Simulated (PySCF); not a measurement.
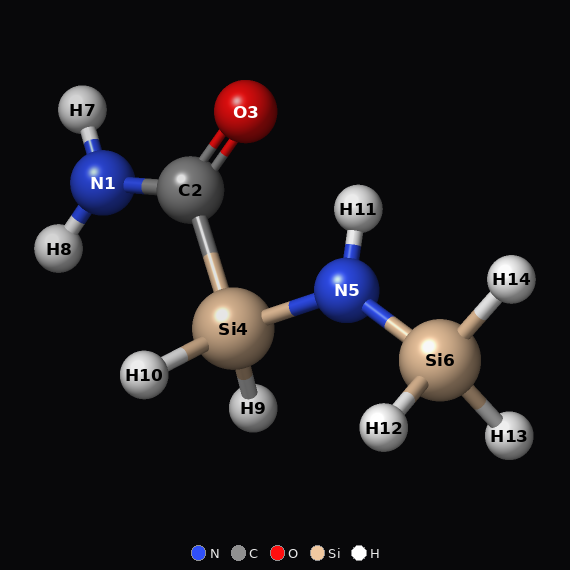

Computed geometry: PBE0-D3(BJ)/def2-SVP optimisation. No frequency run is at hand to confirm it as a minimum. Properties computed with B3LYP/pcJ-1 indirect spin-spin coupling, non-relativistic, gas phase (PySCF 2.14.0). Isotopes: 13C, 1H, 15N, 17O, 29Si.

Give the spin–spin coupling constants of these pairs, with the number of bonds between them: N1/H8, Si4/N5, Si6/H12, Si6/H9.

```csv
pair,bonds apart,J (Hz)
"N1, H8",1,−96.8
"Si4, N5",1,19.3
"Si6, H12",1,−223.3
"Si6, H9",3,0.5
```

The B3LYP/pcJ-1 indirect spin-spin coupling run behind this (14 atoms in its input) took 1.9 min of wall time on one thread of Arm Neoverse V2, with a peak memory of 1 GiB. The host was shared, so the time is rough.
